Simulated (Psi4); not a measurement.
# C2F3N (cyanotrifluoromethane) at CCSD/cc-pVDZ

Aim: the energy change on altering one bond length of C2F3N (cyanotrifluoromethane) at CCSD/cc-pVDZ, from 2 runs. 

The calculation is run with Psi4 1.11.

1 further run of the same task is left out (set aside as unsound or not needed).

### Step 1. The structure to begin with

C2F3N has 6 atoms, charge 0, and is taken as a singlet. SMILES: `N#CC(F)(F)F`. The coordinates come from a PBE0-D4/def2-TZVP relaxation.

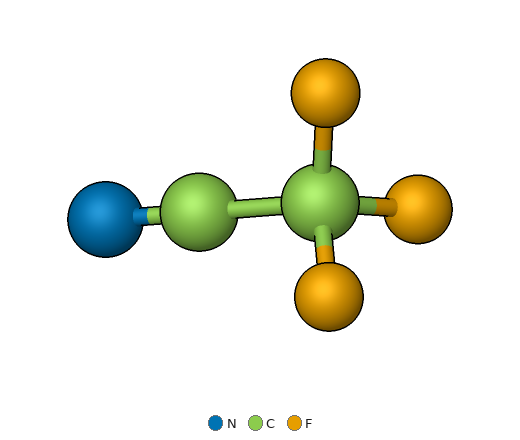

The structure, seen from a chosen angle (nitrogen blue, carbon green, fluorine amber).

### Step 2. The energy at CCSD/cc-pVDZ

c2f3n.xyz

```xyz
6
C2F3N
N      1.022100    -1.705100     0.893500
C      0.486200    -0.810600     0.417800
C     -0.206400     0.345600    -0.197200
F     -1.316000    -0.055800    -0.802300
F      0.581500     0.927000    -1.091500
F     -0.525200     1.234800     0.733600
```

run.py

```python
import psi4

psi4.set_memory('1600 MB')
psi4.set_num_threads(1)
psi4.core.set_output_file('psi4.out', False)

with open('c2f3n.xyz') as f:
    atoms = ''.join(f.readlines()[2:])
mol = psi4.geometry('0 1\n' + atoms + 'symmetry c1\nno_reorient\nno_com')

psi4.set_options({
    'basis': 'cc-pVDZ',
    'reference': 'rhf',
    'puream': True,
    'e_convergence': 1e-09,
    'd_convergence': 1e-08,
    'scf_type': 'pk',
    'num_frozen_docc': 6,
})

e, wfn = psi4.energy('ccsd', return_wfn=True)
print('E =', round(e, 9))
```

The run is started by

```sh
$ python run.py
```

psi4.out:

```text
[...]
  Running in c1 symmetry.
[...]
  Nuclear repulsion =  232.270648827243122
[...]
  Multiplicity = 1
[...]
  Nalpha       = 23
  Nbeta        = 23
[...]
    Number of basis functions: 84
[...]
   @RHF iter   1:  -428.34120997265177   -8.13144e-01   7.36816e-03 DIIS/ADIIS
[...]
   @RHF iter  11:  -428.50300885330148   -3.97904e-12   4.56335e-09 DIIS
[...]
    Orbital Energies [Eh]
    ---------------------
    Doubly Occupied:
       1A    -26.388610     2A    -26.388600     3A    -26.388573
       4A    -15.643417     5A    -11.585242     6A    -11.330112
       7A     -1.789114     8A     -1.688510     9A     -1.688486
      10A     -1.280530    11A     -1.065436    12A     -0.920921
      13A     -0.875159    14A     -0.875152    15A     -0.752688
      16A     -0.752681    17A     -0.705469    18A     -0.705460
      19A     -0.689087    20A     -0.687500    21A     -0.606960
      22A     -0.529039    23A     -0.529038
[...]
  @RHF Final Energy:  -428.50300885330148
   => Energetics <=
    Nuclear Repulsion Energy =            232.2706488272431216
    One-Electron Energy =               -1053.8157504264027011
    Two-Electron Energy =                 393.0420927458580991
    Total Energy =                       -428.5030088533014805
[...]
 Multipole Moments:
 ------------------------------------------------------------------------------------
     Multipole            Electronic (a.u.)      Nuclear  (a.u.)        Total (a.u.)
 ------------------------------------------------------------------------------------
 L = 1.  Multiply by 2.5417464519 to convert [e a0] to [Debye]
 Dipole X            :          4.5080235           -4.7314963           -0.2234728
 Dipole Y            :         -7.6173894            7.9903290            0.3729396
 Dipole Z            :          5.2131312           -5.4116087           -0.1984775
 Magnitude           :                                                    0.4779303
[...]
      * MP2 total energy                      = -429.461901655195334
[...]
      * CCSD total energy                     = -429.472941994886355
```

On the terminal:

```text
E = -429.472941995
```

Run time: 15 s. Hardware: 1 thread of AMD EPYC 9R45 (Zen 5), shared host; peak memory 0.48 GiB.

### Step 3. The distorted shape at the same level

job.dat

```
memory 1600 mb

molecule m {
  0 1
  N      0.74036824    -4.10111387     3.04044461
  C     -0.27233599    -2.41075385     2.14150190
  C     -1.58116030    -0.22585251     0.97932033
  F     -3.67800041    -0.98438857    -0.16415295
  F      1.09887574     1.75177612    -2.06263607
  F     -2.18360499     1.45449196     2.73827741
  units au
  symmetry c1
}

set {
  puream          true
  e_convergence   1e-09
  d_convergence   1e-08
  scf_type        pk
  num_frozen_docc 6
}

e, wfn = energy("ccsd/cc-pVDZ", return_wfn=True)
```

The run is started by

```sh
$ psi4 -i job.dat -o job.out -n 1
```

job.out:

```text
[...]
  Running in c1 symmetry.
[...]
  Nuclear repulsion =  205.327189547479236
[...]
  Multiplicity = 1
[...]
  Nalpha       = 23
  Nbeta        = 23
[...]
    Number of basis functions: 84
[...]
   @RHF iter   1:  -427.95364540464516   -1.22000e+00   9.48031e-03 DIIS/ADIIS
[...]
   @RHF iter  17:  -428.27503096682125   -6.48015e-12   9.98720e-09 DIIS
[...]
    Orbital Energies [Eh]
    ---------------------
    Doubly Occupied:
       1A    -26.463051     2A    -26.463017     3A    -26.237346
       4A    -15.691653     5A    -11.657107     6A    -11.380776
       7A     -1.816073     8A     -1.745888     9A     -1.440146
      10A     -1.322737    11A     -1.106198    12A     -0.943691
      13A     -0.900777    14A     -0.854426    15A     -0.782315
      16A     -0.768107    17A     -0.757940    18A     -0.652511
      19A     -0.575299    20A     -0.569876    21A     -0.554516
      22A     -0.553935    23A     -0.467829
[...]
  @RHF Final Energy:  -428.27503096682125
   => Energetics <=
    Nuclear Repulsion Energy =            205.3271895474792359
    One-Electron Energy =                -999.7940088466027646
    Two-Electron Energy =                 366.1917883323022238
    Total Energy =                       -428.2750309668212481
[...]
 Multipole Moments:
 ------------------------------------------------------------------------------------
     Multipole            Electronic (a.u.)      Nuclear  (a.u.)        Total (a.u.)
 ------------------------------------------------------------------------------------
 L = 1.  Multiply by 2.5417464519 to convert [e a0] to [Debye]
 Dipole X            :         -1.8634226            0.7611285           -1.1022941
 Dipole Y            :          1.3379518           -1.8422732           -0.5043213
 Dipole Z            :         -0.1649394            1.1561990            0.9912596
 Magnitude           :                                                    1.5658825
[...]
      * MP2 total energy                      = -429.291970053059742
[...]
      * CCSD total energy                     = -429.297403945320866
[...]
```

Wall time 25 s (1 thread of AMD EPYC 9R45 (Zen 5), shared host); peak memory 0.48 GiB.

### Step 4. What came out

Level: CCSD/cc-pVDZ, 6 core orbitals frozen.

| quantity | value |
| --- | --- |
| first shape: total energy | -429.47294 Eh |
| first shape: HOMO energy (Hartree–Fock orbitals) | -14.40 eV |
| first shape: LUMO energy (Hartree–Fock orbitals) | 3.87 eV |
| first shape: HOMO–LUMO gap (Hartree–Fock orbitals) | 18.27 eV |
| first shape: correlation energy (6 core orbitals frozen) | -969.9 mEh |
| first shape: T1 diagnostic | 0.013 |
| distorted shape: total energy | -429.29740 Eh |
| distorted shape: HOMO energy (Hartree–Fock orbitals) | -12.73 eV |
| distorted shape: LUMO energy (Hartree–Fock orbitals) | -2.27 eV |
| distorted shape: HOMO–LUMO gap (Hartree–Fock orbitals) | 10.46 eV |
| distorted shape: correlation energy (6 core orbitals frozen) | -1022.4 mEh |
| distorted shape: T1 diagnostic | 0.031 |
| energy change with the C3–F5 bond stretched from 1.326 to 2.387 Å | 4.777 eV |

**Reading.** One bond (distorted shape) is far stretched, which a spin-restricted single reference describes badly; a broken-symmetry solution may lie lower. With the C3–F5 bond stretched from 1.326 to 2.387 Å the energy rises by 4.78 eV (110 kcal/mol). The first shape isn't relaxed at this level, so the change isn't measured from a minimum. A restricted reference can't describe the breaking bond well at this length. The T1 diagnostic (distorted shape) of 0.031 is above the customary mark for such species, so a single reference may not serve.
